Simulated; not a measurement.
# Zr2Si2C: what a guessed cell relaxes into, part 2 of 3

Where does this trial cell of Zr2Si2C go when cell and atoms are let free?

DFT PBE, scalar-relativistic, plane waves, PAW. The steps go on from the part before.

### 3 A loose first relaxation

input.yaml reads:

```yaml
crystal:
  lattice:
    - [3.96281085, 0.0, 0.0]
    - [0.0, 3.96281085, 0.0]
    - [0.0, 0.0, 5.37543625]
  atoms:
    - { symbol: Zr, position: [0.0, 0.5, 0.5] }
    - { symbol: Zr, position: [0.5, 0.0, 0.5] }
    - { symbol: Si, position: [0.5, 0.5, 0.23999999] }
    - { symbol: Si, position: [0.5, 0.5, 0.76000001] }
    - { symbol: C, position: [0.0, 0.0, 0.0] }
basis:
  ecutwfc: 420
kpoints:
  mp_grid: { grid: [4, 4, 4] }
hamiltonian:
  xc: pbe
scf:
  occupations: { method: gaussian, width: 0.1 }
  lower_state_search: "off"
output:
  forces: true
  stress: true
  eigenvalues: true
relax:
  adjacent_minimum: "off"
  f_tol: 0.04
  max_steps: 70
  cell: { stress_tol: 0.4 }
```

Command:

```
> dft run input.yaml --threads 1 --pin off --max-ram 2560MiB --backend cpu --events-out ev --progress --plain --runs-dir out
```

The program printed:

```text
Warning: RAYON_NUM_THREADS=1 ignored (pool sized by the plan → 1); use --threads N
Engine: dft, x86_64-unknown-linux-gnu
Pseudopotentials: kind: paw
Pseudopotential: Zr, paw, valence charge 12, recommended cutoff 420 eV (normal), Zr.paw
Pseudopotential: Si, paw, valence charge 4, recommended cutoff 420 eV (normal), Si.paw
Pseudopotential: C, paw, valence charge 4, recommended cutoff 420 eV (normal), C.paw
Functional definition: PBE
  parameter kappa = 0.804
  parameter beta = 0.06672455060314922
  exchange = pbe_x(kappa = kappa, mu = beta*pi^2/3)
  correlation = pbe_c(beta = beta)
Crystal: 5 atoms, lattice volume = 84.415 Å³
Basis set: ecut = 420 eV, 1649 PW (Γ), exchange–correlation on 54×54×72 points (8 copies of the dense FFT grid, shifted against one another)
Bands: 23, of which v1, the nominal top of the filled ones, is band 18 counted from 1 (17 counted from 0)
Symmetry: 16 space group operations
Space group: P4/mmm (ITA 123), of the structure as read, at distance tolerance 4.4e-5 Å
k-points: 18 of 64
Non-local potential: Zr, projectors of the file, l = 0: 3, l = 1: 2, l = 2: 2, l = 3: 2
Non-local potential: Si, projectors of the file, l = 0: 2, l = 1: 2, l = 2: 2
Non-local potential: C, projectors of the file, l = 0: 2, l = 1: 2, l = 2: 1
PAW form: soft (Blöchl's): semilocal exchange-correlation on the pseudo side does not see the compensation charge
PAW one-centre angular grid: Zr, 590 points (default); XC on 64 Gauss nodes
PAW one-centre angular grid: Si, 110 points (default); XC on 64 Gauss nodes
PAW one-centre angular grid: C, 110 points (default); XC on 64 Gauss nodes
Initial density: superposition of atomic densities (neutral atoms: chi_scale 0, normalization atom), corrected by the library's trained network
Initial wavefunctions: pseudopotential atomic-orbital guess
Functional: x = pbe(κ = 0.804, μ = 0.2195149727645171), c = pbe(β = 0.06672455060314922)
SCF iter   1: F=—  HF=-9880.680181 eV  |F-HF|=—  |Δ(HF+E_count)|=         —  Δρ=9.39e-3  dr2=1.89e-1  ethr=1.77e-3  ⟨swp⟩=5.3  Hψ=1939  notcnv=0
preconditioner: auto → Resta (q_TF=auto, 2.367 Å⁻¹)  ε∞=12.8  [insulator: Δε(μ)=0.177 eV  Ē_g=5.270 eV  σ=0.100 eV  W_gap=0.78  n_scr=20 (ndim 8)  ℏωp=18.1 eV  f_vac=0.000  D(μ)=2.68/eV (n_scr^D=20)  ε∞_Penn≈12.8]
SCF iter   2: F=—  HF=-9880.666398 eV  |F-HF|=—  |Δ(HF+E_count)|=   1.38e-2  Δρ=4.09e-3  dr2=3.38e-2  ethr=5.25e-4  ⟨swp⟩=1.0  Hψ=558  notcnv=0  defer=1
SCF iter   3: F=—  HF=-9880.664018 eV  |F-HF|=—  |Δ(HF+E_count)|=   2.38e-3  Δρ=7.15e-4  dr2=5.02e-4  ethr=9.38e-5  ⟨swp⟩=1.8  Hψ=442  notcnv=0  defer=1
SCF iter   4: F=—  HF=-9880.664200 eV  |F-HF|=—  |Δ(HF+E_count)|=   1.82e-4  Δρ=2.00e-4  dr2=4.96e-5  ethr=1.39e-6  ⟨swp⟩=2.0  Hψ=588  notcnv=0  defer=1
SCF iter   5: F=—  HF=-9880.664217 eV  |F-HF|=—  |Δ(HF+E_count)|=   1.72e-5  Δρ=6.35e-5  dr2=4.93e-6  ethr=1.38e-7  ⟨swp⟩=2.1  Hψ=575  notcnv=0  defer=1
SCF iter   6: F=—  HF=-9880.664218 eV  |F-HF|=—  |Δ(HF+E_count)|=   1.01e-6  Δρ=1.97e-5  dr2=4.71e-7  ethr=1.37e-8  ⟨swp⟩=2.0  Hψ=546  notcnv=0  defer=1
SCF iter   7: F=-9880.664218 eV  HF=-9880.664218 eV  |F-HF|=3.66e-9  |Δ(HF+E_count)|=   1.49e-7  Δρ=3.93e-6  dr2=1.74e-8  ethr=2.78e-10  ⟨swp⟩=5.6  Hψ=1560  notcnv=0
SCF 1 converged in 7 iterations: F = -9880.664218 eV  dr2 = 1.74e-8
relax step   1: F+E_penalty+E_count = -9880.66421840 eV  Δ(F+E_penalty+E_count) = +0.000e0 eV  max|allowed force component| = 6.731e0 eV/Å  Δτ_max = 0.0000 Å  P = +30.754 GPa  Ω = 84.415 Å³  (7 SCF iters, dr2 threshold 1.00e-7 eV, accepted)
Crystal: 5 atoms, lattice volume = 92.910 Å³
Basis set: ecut = 420 eV, 1817 PW (Γ), exchange–correlation on 54×54×72 points (8 copies of the dense FFT grid, shifted against one another)
Initial density: handed on by an earlier stage of this run
Initial wavefunctions: those handed on with the density
SCF iter   1: F=—  HF=-9884.214674 eV  |F-HF|=—  |Δ(HF+E_count)|=         —  Δρ=4.36e-2  dr2=7.22e0  ethr=3.10e-3  ⟨swp⟩=6.6  Hψ=1877  notcnv=0
preconditioner: auto → Kerker (q_TF=auto, 2.330 Å⁻¹)  [metal: Δε(μ)=0.006 eV  Ē_g=5.182 eV  σ=0.100 eV  W_gap=0.04  n_scr=18 (ndim 8)  ℏωp=17.2 eV  f_vac=0.000  D(μ)=5.46/eV (n_scr^D=56)]
SCF iter   2: F=—  HF=-9883.549996 eV  |F-HF|=—  |Δ(HF+E_count)|=   6.65e-1  Δρ=1.74e-2  dr2=1.28e0  ethr=3.10e-3  ⟨swp⟩=2.0  Hψ=621  notcnv=0  defer=4
SCF iter   3: F=—  HF=-9883.372425 eV  |F-HF|=—  |Δ(HF+E_count)|=   1.78e-1  Δρ=4.43e-3  dr2=2.85e-2  ethr=3.10e-3  ⟨swp⟩=2.1  Hψ=610  notcnv=0  defer=4
SCF iter   4: F=—  HF=-9883.367516 eV  |F-HF|=—  |Δ(HF+E_count)|=   4.91e-3  Δρ=7.18e-4  dr2=9.72e-4  ethr=7.91e-5  ⟨swp⟩=2.3  Hψ=688  notcnv=0  defer=5
SCF iter   5: F=—  HF=-9883.367522 eV  |F-HF|=—  |Δ(HF+E_count)|=   6.16e-6  Δρ=2.28e-4  dr2=7.75e-5  ethr=2.70e-6  ⟨swp⟩=2.1  Hψ=547  notcnv=0  defer=4
SCF iter   6: F=—  HF=-9883.367411 eV  |F-HF|=—  |Δ(HF+E_count)|=   1.10e-4  Δρ=5.68e-5  dr2=4.00e-6  ethr=2.15e-7  ⟨swp⟩=2.1  Hψ=540  notcnv=0  defer=4
SCF iter   7: F=-9883.367413 eV  HF=-9883.367413 eV  |F-HF|=1.15e-8  |Δ(HF+E_count)|=   1.24e-6  Δρ=1.27e-5  dr2=2.37e-7  ethr=1.39e-9  ⟨swp⟩=6.7  Hψ=1799  notcnv=0
SCF 2 converged in 7 iterations: F = -9883.367413 eV  dr2 = 2.37e-7
relax step   2: F+E_penalty+E_count = -9883.36741259 eV  Δ(F+E_penalty+E_count) = -2.703e0 eV  max|allowed force component| = 2.267e0 eV/Å  Δτ_max = 0.1582 Å  P = +10.149 GPa  Ω = 92.910 Å³  energy of the carried Pulay correction = -4.342e-3 eV  (7 SCF iters, dr2 threshold 5.00e-7 eV, accepted)
Crystal: 5 atoms, lattice volume = 97.806 Å³
Basis set: ecut = 420 eV, 1913 PW (Γ), exchange–correlation on 54×54×72 points (8 copies of the dense FFT grid, shifted against one another)
SCF iter   1: F=—  HF=-9883.887570 eV  |F-HF|=—  |Δ(HF+E_count)|=         —  Δρ=2.25e-2  dr2=1.89e0  ethr=3.10e-3  ⟨swp⟩=6.8  Hψ=1849  notcnv=0
preconditioner: auto → Kerker (q_TF=auto, 2.310 Å⁻¹)  [metal: Δε(μ)=0.020 eV  Ē_g=4.983 eV  σ=0.100 eV  W_gap=0.11  n_scr=18 (ndim 8)  ℏωp=16.8 eV  f_vac=0.000  D(μ)=5.35/eV (n_scr^D=48)]
SCF iter   2: F=—  HF=-9883.736661 eV  |F-HF|=—  |Δ(HF+E_count)|=   1.51e-1  Δρ=8.79e-3  dr2=3.16e-1  ethr=3.10e-3  ⟨swp⟩=1.0  Hψ=558  notcnv=0
SCF iter   3: F=—  HF=-9883.699000 eV  |F-HF|=—  |Δ(HF+E_count)|=   3.77e-2  Δρ=1.51e-3  dr2=4.87e-3  ethr=8.77e-4  ⟨swp⟩=2.0  Hψ=521  notcnv=0  defer=3
SCF iter   4: F=—  HF=-9883.698346 eV  |F-HF|=—  |Δ(HF+E_count)|=   6.54e-4  Δρ=3.63e-4  dr2=1.62e-4  ethr=1.35e-5  ⟨swp⟩=2.0  Hψ=566  notcnv=0  defer=3
SCF iter   5: F=—  HF=-9883.698325 eV  |F-HF|=—  |Δ(HF+E_count)|=   2.04e-5  Δρ=9.61e-5  dr2=1.44e-5  ethr=4.50e-7  ⟨swp⟩=2.2  Hψ=545  notcnv=0  defer=5
SCF iter   6: F=—  HF=-9883.698330 eV  |F-HF|=—  |Δ(HF+E_count)|=   4.59e-6  Δρ=2.60e-5  dr2=1.09e-6  ethr=4.01e-8  ⟨swp⟩=2.1  Hψ=554  notcnv=0  defer=5
SCF iter   7: F=-9883.698330 eV  HF=-9883.698330 eV  |F-HF|=4.87e-9  |Δ(HF+E_count)|=   3.34e-7  Δρ=5.88e-6  dr2=4.64e-8  ethr=1.39e-9  ⟨swp⟩=6.1  Hψ=1692  notcnv=0
SCF 3 converged in 7 iterations: F = -9883.698330 eV  dr2 = 4.64e-8
relax step   3: F+E_penalty+E_count = -9883.69833043 eV  Δ(F+E_penalty+E_count) = -3.309e-1 eV  max|allowed force component| = 1.181e0 eV/Å  Δτ_max = 0.0766 Å  P = +4.149 GPa  Ω = 97.806 Å³  energy of the carried Pulay correction = -6.662e-3 eV  (7 SCF iters, dr2 threshold 5.00e-7 eV, accepted)
[... from here on, the SCF cycles and remarks between the steps are left out ...]
relax step   4: F+E_penalty+E_count = -9883.79445608 eV  Δ(F+E_penalty+E_count) = -9.613e-2 eV  max|allowed force component| = 1.959e-1 eV/Å  Δτ_max = 0.0507 Å  P = -0.120 GPa  Ω = 102.433 Å³  energy of the carried Pulay correction = -8.744e-3 eV  (6 SCF iters, dr2 threshold 5.00e-7 eV, accepted)
relax step   5: F+E_penalty+E_count = -9883.80248100 eV  Δ(F+E_penalty+E_count) = -8.025e-3 eV  max|allowed force component| = 4.727e-2 eV/Å  Δτ_max = 0.0055 Å  P = -0.304 GPa  Ω = 102.756 Å³  energy of the carried Pulay correction = -8.885e-3 eV  (6 SCF iters, dr2 threshold 5.00e-7 eV, accepted)
relax step   6: F+E_penalty+E_count = -9883.81954552 eV  Δ(F+E_penalty+E_count) = -1.706e-2 eV  max|allowed force component| = 2.603e-1 eV/Å  Δτ_max = 0.0242 Å  P = -0.398 GPa  Ω = 103.000 Å³  energy of the carried Pulay correction = -8.992e-3 eV  (6 SCF iters, dr2 threshold 5.00e-7 eV, accepted)
relax step   7: F+E_penalty+E_count = -9883.87221176 eV  Δ(F+E_penalty+E_count) = -5.267e-2 eV  max|allowed force component| = 7.262e-1 eV/Å  Δτ_max = 0.0323 Å  P = -0.839 GPa  Ω = 103.156 Å³  energy of the carried Pulay correction = -9.060e-3 eV  (6 SCF iters, dr2 threshold 5.00e-7 eV, accepted)
relax step   8: F+E_penalty+E_count = -9884.06307928 eV  Δ(F+E_penalty+E_count) = -1.909e-1 eV  max|allowed force component| = 9.574e-1 eV/Å  Δτ_max = 0.0569 Å  P = -1.360 GPa  Ω = 102.604 Å³  energy of the carried Pulay correction = -8.819e-3 eV  (6 SCF iters, dr2 threshold 5.00e-7 eV, accepted)
relax step   9: F+E_penalty+E_count = -9884.24251825 eV  Δ(F+E_penalty+E_count) = -1.794e-1 eV  max|allowed force component| = 8.903e-1 eV/Å  Δτ_max = 0.0594 Å  P = -0.867 GPa  Ω = 101.064 Å³  energy of the carried Pulay correction = -8.138e-3 eV  (6 SCF iters, dr2 threshold 5.00e-7 eV, accepted)
relax step  10: F+E_penalty+E_count = -9884.25061806 eV  Δ(F+E_penalty+E_count) = -8.100e-3 eV  max|allowed force component| = 8.016e-1 eV/Å  Δτ_max = 0.0495 Å  P = +0.556 GPa  Ω = 99.752 Å³  energy of the carried Pulay correction = -7.550e-3 eV  (6 SCF iters, dr2 threshold 5.00e-7 eV, accepted)
relax step  11: F+E_penalty+E_count = -9884.26459434 eV  Δ(F+E_penalty+E_count) = -1.398e-2 eV  max|allowed force component| = 2.196e-3 eV/Å  Δτ_max = 0.0245 Å  P = +0.027 GPa  Ω = 100.240 Å³  energy of the carried Pulay correction = -7.770e-3 eV  (6 SCF iters, dr2 threshold 5.00e-7 eV, accepted)
relax step  12: F+E_penalty+E_count = -9884.26604318 eV  Δ(F+E_penalty+E_count) = -1.449e-3 eV  max|allowed force component| = 2.816e-2 eV/Å  Δτ_max = 0.0028 Å  P = -0.166 GPa  Ω = 100.356 Å³  energy of the carried Pulay correction = -7.822e-3 eV  (6 SCF iters, dr2 threshold 5.00e-7 eV, accepted)
relax step  13: F+E_penalty+E_count = -9884.35713934 eV  Δ(F+E_penalty+E_count) = -9.110e-2 eV  max|allowed force component| = 3.659e-2 eV/Å  Δτ_max = 0.0000 Å  P = +0.607 GPa  Ω = 100.356 Å³  stress off target by 8.76e-1 GPa  SCF on the basis re-selected at this cell (its energy is not comparable with the rows above)  (6 SCF iters)
relax step  14: F+E_penalty+E_count = -9884.35887761 eV  Δ(F+E_penalty+E_count) = -1.738e-3 eV  max|allowed force component| = 2.527e-2 eV/Å  Δτ_max = 0.0035 Å  P = -0.079 GPa  Ω = 101.105 Å³  energy of the carried Pulay correction = -3.114e-4 eV  (6 SCF iters, dr2 threshold 5.00e-7 eV, accepted)
iter 1 solved again at ethr=6.88e-7 eV; its pass at ethr=3.10e-3 eV (dr2=2.48e-4 eV) is discarded
SCF iter   1: F=—  HF=-9884.359071 eV  |F-HF|=—  |Δ(HF+E_count)|=         —  Δρ=1.94e-5  dr2=1.50e-7  ethr=6.88e-7  ⟨swp⟩=2.8  Hψ=2851  notcnv=0
eigensolver tolerance schedule: the retry pair's looser diagonalisation over-reported the residual by 1645.96 of it (diagonalisation noise at 0.58 of the residual, at the tolerance the schedule requests for it); recorded, not acted on — ethr = c·dr2/N_el stays at c = 1.0e-1
preconditioner: auto → Kerker (q_TF=auto, 2.297 Å⁻¹)  [metal: Δε(μ)=0.035 eV  Ē_g=5.005 eV  σ=0.100 eV  W_gap=0.19  n_scr=18 (ndim 8)  ℏωp=16.5 eV  f_vac=0.000  D(μ)=5.00/eV (n_scr^D=48)]
SCF iter   2: F=—  HF=-9884.359220 eV  |F-HF|=—  |Δ(HF+E_count)|=   1.48e-4  Δρ=9.29e-6  dr2=1.16e-8  ethr=4.18e-10  ⟨swp⟩=2.2  Hψ=746  notcnv=0
iter 3 did not close the SCF: its close was put off for the readings that it lacked (scf_convergence_deferred on its scf_iter line)
SCF iter   3: F=-9884.359220 eV  HF=-9884.359220 eV  |F-HF|=2.24e-8  |Δ(HF+E_count)|=   2.07e-7  Δρ=3.13e-6  dr2=1.73e-9  ethr=3.22e-11  ⟨swp⟩=2.0  Hψ=564  notcnv=0
iter 4 did not close the SCF: its close was put off for the readings that it lacked (scf_convergence_deferred on its scf_iter line)
SCF iter   4: F=-9884.359220 eV  HF=-9884.359220 eV  |F-HF|=1.22e-10  |Δ(HF+E_count)|=   2.27e-8  Δρ=4.20e-7  dr2=1.77e-10  ethr=4.81e-12  ⟨swp⟩=2.0  Hψ=570  notcnv=0
iter 5 did not close the SCF: its close was put off for the readings that it lacked (scf_convergence_deferred on its scf_iter line)
SCF iter   5: F=-9884.359220 eV  HF=-9884.359220 eV  |F-HF|=7.28e-12  |Δ(HF+E_count)|=  1.55e-10  Δρ=1.18e-7  dr2=2.20e-11  ethr=1.00e-12  ⟨swp⟩=1.7  Hψ=505  notcnv=0
SCF iter   6: F=-9884.359220 eV  HF=-9884.359220 eV  |F-HF|=1.82e-12  |Δ(HF+E_count)|=  5.46e-12  Δρ=2.67e-8  dr2=8.84e-13  ethr=1.00e-12  ⟨swp⟩=1.9  Hψ=1009  notcnv=0
SCF 15 converged in 6 iterations: F = -9884.359220 eV  dr2 = 8.84e-13
relax step  15: F+E_penalty+E_count = -9884.35921986 eV  Δ(F+E_penalty+E_count) = -3.423e-4 eV  max|allowed force component| = 2.522e-2 eV/Å  Δτ_max = 0.0000 Å  P = -0.079 GPa  Ω = 101.105 Å³  stress off target by 1.81e-1 GPa  SCF on the basis re-selected at this cell (its energy is not comparable with the rows above)  (6 SCF iters)
basis re-selected at this cell: Δ(F+E_penalty+E_count) = -3.423e-4 eV, ΔP = +0.000 GPa vs the last step (what re-selecting the basis moved, of the pressure what is left beyond the Pulay correction that the steps carried, after the strain that the cell walked since its last selection, with what the two solves' SCF thresholds leave and, on support functions, any second-order correction that the steps lacked; it is no measure of the basis error at this ecutwfc). This SCF's stress stands 1.81e-1 GPa from its target on what of the cell is left free (relax.cell.stress_tol is 4.00e-1 GPa) and its largest allowed force component is 2.52e-2 eV/Å (relax.f_tol is 4.00e-2 eV/Å): within both
SCF converged after 6 iterations
Free energy (F): -9884.359220 eV
Harris-Foulkes:  -9884.359220 eV  (|F-HF|=1.82e-12)
Internal energy: -9884.334238 eV  (E = F + TS)
E sigma→0 (E₀):  -9884.346729 eV
Entropy (-TS):   -0.024982 eV (-4.996 meV/atom)
Fermi energy:    9.134977 eV
--- Per-component energies (eV) ---
  E_band       = -270.601429
  E_kinetic    = 822.022778
  E_local      = -1811.574547  (includes V_loc(G=0)·N_el)
  E_nonlocal   = 241.663537
  E_hartree    = 588.442068
  E_xc         = -478.104922
  E_vxc        = -529.797515  (∫ρ·V_xc dr)
  E_paw        = -7030.998743  (= ΣΔE_a)
  E_vpaw       = -169.799893  (= ΣTr[D̂ρ^β])
  E_aug_tail   = 0.000064  (compensation charges beyond the density's cutoff)
  E_ewald      = -2215.784474
  E_smearing   = -0.024982  (= −TS)
  E_closure    = 0.000000  (closes the sum)
  Σ components = -9884.359220   (vs F -9884.359220, Δ=0.00e0)
--- Forces (eV/Å), atoms counted from 1 ---
  atom   1  Zr     0.00000000    -0.00000000     0.00000000
  atom   2  Zr     0.00000000    -0.00000000     0.00000000
  atom   3  Si     0.00000000     0.00000000    -0.02522307
  atom   4  Si     0.00000000     0.00000000     0.02522307
  atom   5  C      0.00000000     0.00000000     0.00000000
  max |Σ_I F_I| component: 7.10e-30 eV/Å
--- Stress (GPa, compression-positive) ---
       -0.028189       0.000000       0.000000
        0.000000      -0.028189       0.000000
        0.000000       0.000000      -0.180583
  P = ⅓ Tr σ = -0.0790 GPa (-0.790 kbar)
--- Band table (eV; the first three rows and the last of 18) ---
  k-point 0: bands = ["-40.0475", "-39.9973", "-18.2172", "-18.2172", "-18.1402", "-18.0677", "-17.9029", "-17.9029", "-1.9550", "0.7129", "4.2402", "6.5361", "6.7070", "6.7070", "7.6130", "7.8978", "7.8978", "8.3887", "9.3621", "9.4811", "9.8734", "9.8734", "10.7569"]
  k-point 1: bands = ["-40.0472", "-39.9970", "-18.2162", "-18.2162", "-18.1500", "-18.0746", "-17.9023", "-17.9023", "-1.5216", "0.7120", "2.6141", "6.2202", "6.2202", "6.7819", "7.6864", "8.4429", "8.4429", "8.6625", "9.4686", "9.4686", "10.1908", "10.9377", "11.5802"]
  k-point 2: bands = ["-40.0470", "-39.9968", "-18.2152", "-18.2152", "-18.1597", "-18.0815", "-17.9016", "-17.9016", "-0.6236", "0.0883", "1.7959", "5.9069", "5.9069", "6.0488", "7.7636", "8.8184", "8.8184", "9.1941", "9.1941", "9.9454", "11.3546", "11.8705", "12.4762"]
  k-point 17: bands = ["-40.0214", "-40.0214", "-18.2871", "-18.2362", "-18.1176", "-18.1176", "-17.9631", "-17.7967", "0.5270", "0.7537", "1.2050", "5.3012", "5.3012", "6.6556", "6.6556", "7.5957", "9.3617", "9.8456", "9.8456", "10.0580", "10.4312", "10.9988", "10.9988"]
--- Relaxed structure (13 steps of the walk, 13 accepted, 2 SCFs on fresh bases) ---
  F+E_penalty+E_count = -9884.35921986 eV   max|allowed force component| = 2.522e-2 eV/Å   (the final SCF, on the basis selected at the relaxed cell)
  cell:  # Å, volume = 101.1050 Å³
    - [4.783565628643894, -7.82917874950871e-34, 0.0]
    - [2.5227353748416954e-33, 4.783565628643894, 0.0]
    - [0.0, 0.0, 4.418442164541221]
  atoms:
    - { symbol: Zr, position: [-1.541534348618548e-34, 0.5, 0.5] }
    - { symbol: Zr, position: [0.5, 2.7565367908794736e-35, 0.5] }
    - { symbol: Si, position: [0.5, 0.5, 0.2447215520017274] }
    - { symbol: Si, position: [0.5, 0.5, 0.7552784479982727] }
    - { symbol: C, position: [1.0517364890821128e-34, -2.240160752918578e-36, -1.0326817889665761e-18] }
```

Wall time 18 s (1 thread of AMD EPYC 9R45 (Zen 5), shared host); peak memory 0.43 GiB.

The steps of the relaxation:

| step | E - E(step 1) (eV/cell) | largest force component (eV/Å) | pressure (GPa) | volume (Å³) |
| --- | --- | --- | --- | --- |
| 1 | 0.0000 | 6.7311 | 30.75 | 84.42 |
| 2 | -2.7032 | 2.2667 | 10.15 | 92.91 |
| 3 | -3.0341 | 1.1807 | 4.15 | 97.81 |
| 4 | -3.1302 | 0.1959 | -0.12 | 102.43 |
| 5 | -3.1383 | 0.0473 | -0.30 | 102.76 |
| 6 | -3.1553 | 0.2603 | -0.40 | 103.00 |
| 7 | -3.2080 | 0.7262 | -0.84 | 103.16 |
| 8 | -3.3989 | 0.9574 | -1.36 | 102.60 |
| 9 | -3.5783 | 0.8903 | -0.87 | 101.06 |
| 10 | -3.5864 | 0.8016 | 0.56 | 99.75 |
| 11 | -3.6004 | 0.0022 | 0.03 | 100.24 |
| 12 | -3.6018 | 0.0282 | -0.17 | 100.36 |
| 13 | -3.6929 | 0.0366 | 0.61 | 100.36 |
| 14 | -3.6947 | 0.0253 | -0.08 | 101.11 |
| 15 | -3.6950 | 0.0252 | -0.08 | 101.11 |

Step 1 is the start. Steps 13, 15 each repeat the geometry before them on a plane-wave basis chosen anew, so the energy can jump there without any move.

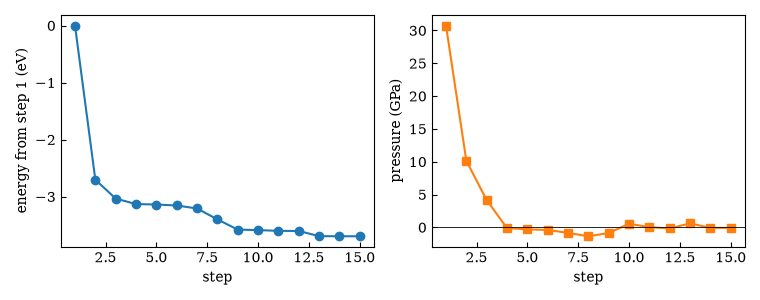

Energy and pressure along the relaxation.

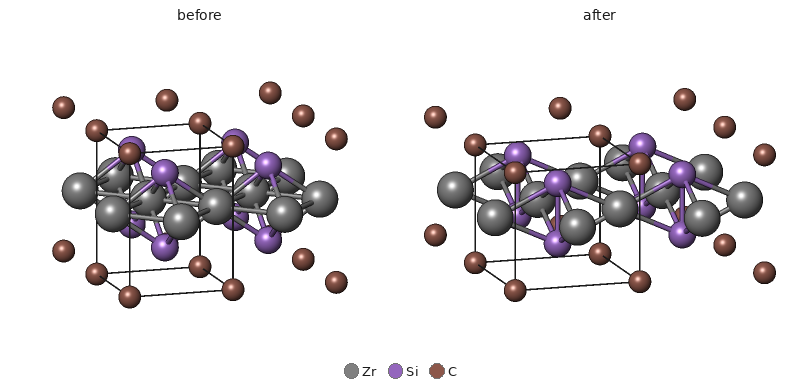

Before and after, at one scale.

|  | before | after | change |
| --- | --- | --- | --- |
| a (Å) | 3.963 | 4.784 | +20.7 % |
| b (Å) | 3.963 | 4.784 | +20.7 % |
| c (Å) | 5.375 | 4.418 | -17.8 % |
| volume (Å³/atom) | 16.88 | 20.22 | +19.8 % |
| shortest distance (Å) | 2.425 | 2.163 | -10.8 % |
| space group (0.01 Å) | P4/mmm | P4/mmm | same |

The run keeps the 16 symmetry operations of the start, so it could not have lowered the symmetry.

(Continued in part 3 of 3.)
